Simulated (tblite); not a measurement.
# C3H6ClGeSi: geometry relaxation

The run: geometry relaxation of C3H6ClGeSi, multiplicity 2. Method and program: GFN2-xTB geometry optimisation, gas phase (tblite 0.8.0).

It belongs to a series of runs on one base structure; here: H removed from Si.

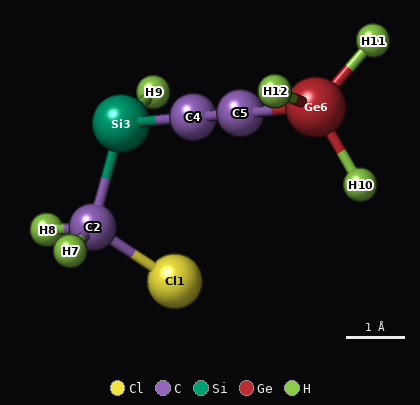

Fig. 1: The starting structure (ball-and-stick view, seen at a tilt; atoms are numbered from 1 in the order of the input). Sticks mark near contacts. Bond lengths as drawn: C–C 1.21 Å, C–Cl 1.77 Å, C–Ge 1.89 Å, C–H 1.10 to 1.11 Å, C–Si 1.80 to 1.87 Å, Ge–H 1.55 to 1.56 Å and H–Si 1.47 Å.

**Input file**
```
{"job": {"kind": "relax", "xc": "GFN2-xTB", "basis": "xTB"}, "charge": 0, "multiplicity": 2}
Cl    -2.576500    -0.605300    -1.500700
C     -2.766700    -0.187400     0.212100
Si    -1.537300     1.148000     0.679600
C      0.148800     0.557000     0.428600
C      1.272700     0.145600     0.283400
Ge     3.034600    -0.486700     0.019000
H     -2.565100    -1.089400     0.835600
H     -3.788100     0.171800     0.414600
H     -1.770300     2.327000    -0.171400
H      3.032200    -1.602500    -1.050400
H      3.940900     0.681100    -0.447600
H      3.576000    -1.060000     1.359400
```

The first line tells a small driver script what to run in tblite; the rest is the geometry in Å.

Hardware: 1 CPU thread, shared host.

Launch command:
```bash
OMP_NUM_THREADS=1 python <driver script> task.json out
```

**Output**
```
step      E/eV     max force
  0    -477.10843    1.353
  1    -477.17013    1.703
  2    -477.20672    1.177
  3    -477.24014    0.416
  4    -477.25773    0.363
  5    -477.26520    0.233
  6    -477.26899    0.174
  7    -477.27130    0.156
  8    -477.27328    0.150
  9    -477.27591    0.166
 10    -477.27832    0.116
 11    -477.28004    0.101
 12    -477.28138    0.106
 13    -477.28282    0.118
 14    -477.28437    0.129
 15    -477.28606    0.128
 16    -477.28782    0.134
 17    -477.28937    0.140
 18    -477.29040    0.087
 19    -477.29091    0.056
 20    -477.29126    0.049
 21    -477.29175    0.092
 22    -477.29237    0.104
 23    -477.29289    0.067
 24    -477.29318    0.045
 25    -477.29335    0.040
 26    -477.29354    0.048
 27    -477.29377    0.047
 28    -477.29396    0.037
 29    -477.29408    0.035
 30    -477.29421    0.039
 31    -477.29441    0.059
 32    -477.29478    0.080
 33    -477.29533    0.091
 34    -477.29593    0.076
 35    -477.29635    0.053
 36    -477.29666    0.048
 37    -477.29695    0.047
 38    -477.29729    0.058
 39    -477.29763    0.063
 40    -477.29791    0.046
 41    -477.29813    0.044
 42    -477.29833    0.039
 43    -477.29854    0.043
 44    -477.29874    0.048
 45    -477.29890    0.037
 46    -477.29901    0.024
 47    -477.29910    0.028
 48    -477.29922    0.036
 49    -477.29943    0.056
 50    -477.29973    0.062
 51    -477.30005    0.044
 52    -477.30031    0.032
 53    -477.30051    0.036
 54    -477.30074    0.041
 55    -477.30110    0.054
 56    -477.30150    0.055
 57    -477.30180    0.032
 58    -477.30199    0.046
 59    -477.30210    0.044
 60    -477.30222    0.033
 61    -477.30242    0.020
 62    -477.30258    0.019
 63    -477.30273    0.027
 64    -477.30282    0.021
 65    -477.30287    0.017
 66    -477.30293    0.016
 67    -477.30299    0.017
 68    -477.30307    0.021
 69    -477.30316    0.023
 70    -477.30326    0.023
 71    -477.30336    0.028
 72    -477.30341    0.028
 73    -477.30347    0.026
 74    -477.30357    0.034
 75    -477.30374    0.058
 76    -477.30395    0.063
 77    -477.30411    0.041
 78    -477.30418    0.014
 79    -477.30420    0.013
 80    -477.30421    0.014
 81    -477.30423    0.013
 82    -477.30427    0.005
```

**Trajectory as extended XYZ (Å, eV, eV/Å), 9 of the 83 frames kept, from step=0 to step=82**
```
12
Properties=species:S:1:pos:R:3:forces:R:3 step=0 energy=-477.10843
Cl   -2.5765   -0.6053   -1.5007   -0.1190  -0.1120  -0.2190
C    -2.7667   -0.1874    0.2121   -0.3640  -0.5180   1.1960
Si   -1.5373    1.1480    0.6796   -0.1080   0.9410  -0.3310
C     0.1488    0.5570    0.4286   -0.3800   0.1400   0.1110
C     1.2727    0.1456    0.2834    1.1170  -0.3780  -0.1170
Ge    3.0346   -0.4867    0.0190    0.6610  -0.2250  -0.0160
H    -2.5651   -1.0894    0.8356   -0.3800   0.3770  -0.6110
H    -3.7881    0.1718    0.4146    0.2280  -0.4230  -0.3120
H    -1.7703    2.3270   -0.1714    0.0000  -0.0060   0.2580
H     3.0322   -1.6025   -1.0504    0.0020   0.4760   0.4580
H     3.9409    0.6811   -0.4476   -0.4260  -0.5340   0.2180
H     3.5760   -1.0600    1.3594   -0.2300   0.2620  -0.6360
12
Properties=species:S:1:pos:R:3:forces:R:3 step=10 energy=-477.27832
Cl   -2.6090   -0.6166   -1.4859   -0.0410  -0.0610  -0.0790
C    -2.7763   -0.1909    0.2602    0.0100   0.0590  -0.0840
Si   -1.5161    1.1901    0.6131   -0.0560  -0.0670   0.0570
C     0.1809    0.5591    0.4259   -0.0480   0.0380  -0.0640
C     1.3152    0.1412    0.2940    0.0340  -0.0040   0.0170
Ge    3.0648   -0.5011    0.0247    0.1090  -0.0370   0.0120
H    -2.6094   -1.1089    0.8127    0.0710  -0.0440   0.0690
H    -3.8095    0.1119    0.3946   -0.0610   0.0590   0.0420
H    -1.7869    2.4012   -0.1438   -0.0320   0.0700   0.0120
H     3.0438   -1.5726   -1.0170    0.0040   0.0340   0.0450
H     3.9192    0.6370   -0.4303   -0.0140  -0.0450   0.0190
H     3.5846   -1.0511    1.3142    0.0240  -0.0010  -0.0460
12
Properties=species:S:1:pos:R:3:forces:R:3 step=20 energy=-477.29126
Cl   -2.6859   -0.6728   -1.5044   -0.0310   0.0000  -0.0170
C    -2.7867   -0.1886    0.2363   -0.0120  -0.0470  -0.0070
Si   -1.5175    1.1826    0.5712    0.0170   0.0080   0.0150
C     0.1871    0.5820    0.3651    0.0330  -0.0220   0.0090
C     1.3260    0.1512    0.3133    0.0320  -0.0100  -0.0290
Ge    3.0777   -0.5045    0.0467    0.0160  -0.0010  -0.0100
H    -2.5902   -1.0912    0.8095    0.0050  -0.0230   0.0040
H    -3.8176    0.1128    0.4060    0.0150   0.0390   0.0080
H    -1.8185    2.4494   -0.0742   -0.0260   0.0290  -0.0080
H     3.0522   -1.5701   -0.9968   -0.0250  -0.0070  -0.0010
H     3.9373    0.6208   -0.4191    0.0040   0.0210   0.0100
H     3.6372   -1.0721    1.3088   -0.0280   0.0120   0.0250
12
Properties=species:S:1:pos:R:3:forces:R:3 step=31 energy=-477.29441
Cl   -2.7386   -0.6833   -1.5132   -0.0200   0.0110  -0.0110
C    -2.7830   -0.1936    0.2287   -0.0340  -0.0380   0.0300
Si   -1.5060    1.1706    0.5500    0.0190   0.0440   0.0260
C     0.2009    0.5822    0.3484    0.0260  -0.0110  -0.0210
C     1.3419    0.1564    0.2953   -0.0020   0.0060  -0.0090
Ge    3.0924   -0.5048    0.0479   -0.0370   0.0150   0.0060
H    -2.5903   -1.0993    0.7995    0.0050   0.0010  -0.0120
H    -3.8016    0.1323    0.4258   -0.0170  -0.0080  -0.0080
H    -1.8394    2.4537   -0.0481    0.0050  -0.0060  -0.0070
H     3.0493   -1.5743   -0.9897    0.0230  -0.0100  -0.0050
H     3.9528    0.6228   -0.4076    0.0270   0.0040  -0.0080
H     3.6227   -1.0634    1.3252    0.0040  -0.0080   0.0190
12
Properties=species:S:1:pos:R:3:forces:R:3 step=41 energy=-477.29813
Cl   -2.8406   -0.6388   -1.5206    0.0070   0.0100   0.0120
C    -2.7986   -0.1996    0.2361   -0.0300  -0.0190   0.0200
Si   -1.4984    1.1500    0.5433    0.0080   0.0160  -0.0300
C     0.2113    0.5833    0.2950    0.0080  -0.0200   0.0010
C     1.3606    0.1798    0.2349   -0.0090  -0.0110  -0.0090
Ge    3.1149   -0.4960    0.0516   -0.0270   0.0070   0.0050
H    -2.5974   -1.1229    0.7745    0.0370  -0.0020  -0.0230
H    -3.8058    0.1284    0.4827   -0.0130   0.0190   0.0080
H    -1.8489    2.4380   -0.0361    0.0060  -0.0070   0.0040
H     3.1083   -1.5842   -0.9684    0.0000  -0.0080   0.0030
H     4.0183    0.6034   -0.3929   -0.0030   0.0090   0.0150
H     3.5774   -1.0422    1.3622    0.0150   0.0050  -0.0060
12
Properties=species:S:1:pos:R:3:forces:R:3 step=51 energy=-477.30005
Cl   -2.8940   -0.5968   -1.5209   -0.0240   0.0220   0.0160
C    -2.8055   -0.1962    0.2446   -0.0170  -0.0390  -0.0130
Si   -1.4946    1.1467    0.5282    0.0060   0.0310  -0.0260
C     0.2048    0.5583    0.2615    0.0250   0.0110   0.0130
C     1.3581    0.1657    0.2036   -0.0060  -0.0130   0.0020
Ge    3.1211   -0.4958    0.0541   -0.0220   0.0080   0.0200
H    -2.5748   -1.1323    0.7480    0.0070   0.0130   0.0100
H    -3.8063    0.1193    0.5337    0.0220  -0.0070  -0.0150
H    -1.8458    2.4376   -0.0461    0.0120  -0.0250   0.0080
H     3.1403   -1.5944   -0.9550    0.0140   0.0080   0.0000
H     4.0277    0.6104   -0.3663   -0.0150   0.0050  -0.0200
H     3.5704   -1.0231    1.3768   -0.0010  -0.0150   0.0040
12
Properties=species:S:1:pos:R:3:forces:R:3 step=62 energy=-477.30258
Cl   -2.9961   -0.5397   -1.5217   -0.0140   0.0020   0.0030
C    -2.8062   -0.1963    0.2466    0.0140   0.0120  -0.0060
Si   -1.4867    1.1460    0.4978   -0.0110  -0.0130  -0.0020
C     0.2066    0.5448    0.2307   -0.0050   0.0040   0.0140
C     1.3535    0.1324    0.1831    0.0030   0.0080   0.0090
Ge    3.1273   -0.4998    0.0691    0.0080  -0.0060  -0.0120
H    -2.5379   -1.1426    0.7102    0.0010  -0.0040  -0.0030
H    -3.7902    0.1014    0.6008   -0.0050   0.0010   0.0020
H    -1.8365    2.4389   -0.0667   -0.0020   0.0000  -0.0100
H     3.1967   -1.5987   -0.9373   -0.0010  -0.0020   0.0010
H     4.0068    0.6283   -0.3508    0.0040   0.0000   0.0050
H     3.5639   -1.0154    1.4006    0.0080   0.0000  -0.0010
12
Properties=species:S:1:pos:R:3:forces:R:3 step=72 energy=-477.30341
Cl   -3.0747   -0.5040   -1.5210    0.0040   0.0040   0.0060
C    -2.8095   -0.1968    0.2447   -0.0010   0.0090   0.0040
Si   -1.4853    1.1433    0.4801   -0.0010  -0.0130  -0.0030
C     0.2094    0.5387    0.2301    0.0010  -0.0020  -0.0090
C     1.3568    0.1273    0.1826    0.0060  -0.0050   0.0040
Ge    3.1337   -0.5003    0.0732    0.0110  -0.0010   0.0070
H    -2.5206   -1.1518    0.6779   -0.0020   0.0020  -0.0090
H    -3.7794    0.0906    0.6440   -0.0040  -0.0050   0.0050
H    -1.8327    2.4332   -0.0926    0.0010  -0.0030  -0.0060
H     3.2242   -1.6047   -0.9267   -0.0200   0.0190  -0.0020
H     4.0094    0.6345   -0.3368    0.0030  -0.0030  -0.0090
H     3.5699   -1.0106    1.4066    0.0020  -0.0030   0.0120
12
Properties=species:S:1:pos:R:3:forces:R:3 step=82 energy=-477.30427
Cl   -3.1482   -0.4587   -1.5159    0.0010   0.0010  -0.0030
C    -2.8159   -0.1977    0.2452    0.0030   0.0000   0.0020
Si   -1.4817    1.1355    0.4607    0.0000  -0.0020   0.0010
C     0.2134    0.5264    0.2254    0.0020   0.0020  -0.0030
C     1.3658    0.1267    0.1971    0.0010   0.0000   0.0000
Ge    3.1442   -0.4961    0.0862   -0.0020  -0.0020   0.0020
H    -2.5092   -1.1628    0.6414    0.0000  -0.0040   0.0010
H    -3.7701    0.0761    0.6893   -0.0030   0.0020   0.0030
H    -1.8242    2.4172   -0.1325    0.0000   0.0000  -0.0010
H     3.2218   -1.5940   -0.9214   -0.0030   0.0010   0.0040
H     4.0191    0.6367   -0.3304    0.0010   0.0030   0.0000
H     3.5860   -1.0101    1.4171   -0.0010  -0.0010  -0.0040
```

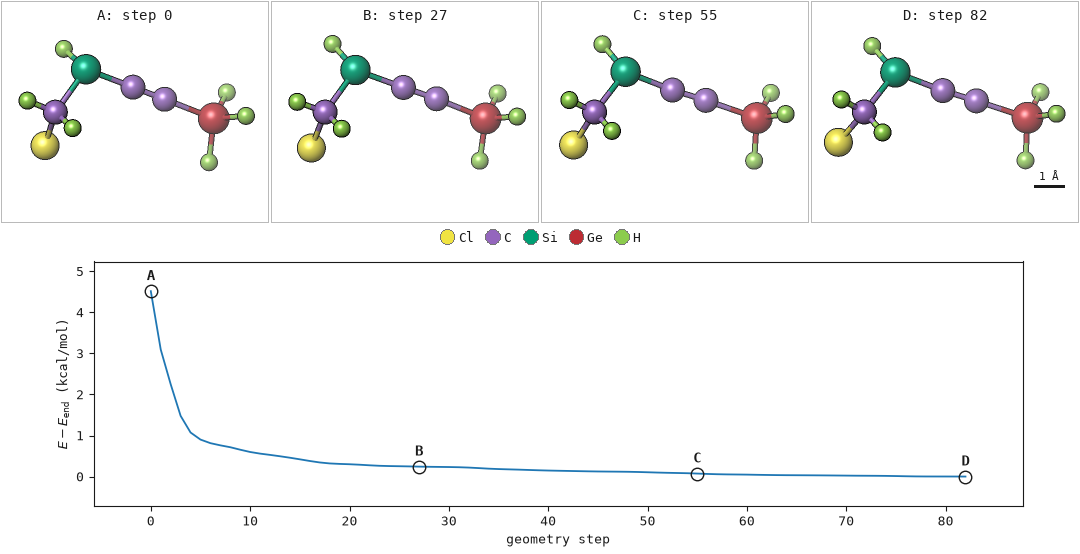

Fig. 2: Frames of the relaxation (ball-and-stick view, seen at a tilt) above the curves, on which the letters mark them (steps are counted from 0).

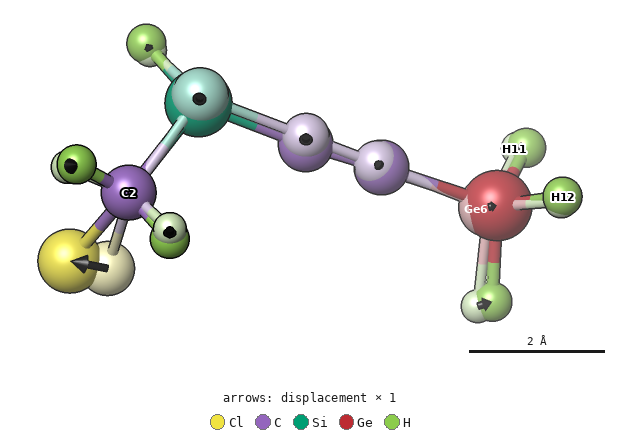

Fig. 3: Start (faint) and end (solid) with the displacements as black arrows, at true length (ball-and-stick view, seen at a tilt). The two geometries are laid on each other by the best rigid fit. The atom that moves furthest after the best rigid fit is Cl1 (0.59 Å). Largest moves by element: Cl 0.59 Å, H 0.29 Å, Si 0.23 Å, C 0.22 Å, Ge 0.13 Å. Among the contacts that change: Ge6–H12 1.555 → 1.494 Å, Ge6–H10 1.546 → 1.492 Å, Cl1–C2 1.773 → 1.811 Å, C2–H7 1.115 → 1.087 Å. Among the angles that change: C4–Si3–H9 109.3° → 117.6°, C2–Si3–H9 108.8° → 114.0°, Cl1–C2–H8 110.7° → 105.8°. After 82 geometry steps the energy has fallen by 4.52 kcal/mol. Largest force component: 1.2 eV/Å at the start, 0.004 eV/Å at the end. (Atoms are counted from 1 in the order of the input.)

**Key numbers**

```tsv
quantity	value
outcome	converged
total energy	−477.3043 eV
wall time	0.89 s
peak memory	0.18 GiB
```

Hardware used: one thread of Arm Neoverse N1. The machine was shared with other jobs.
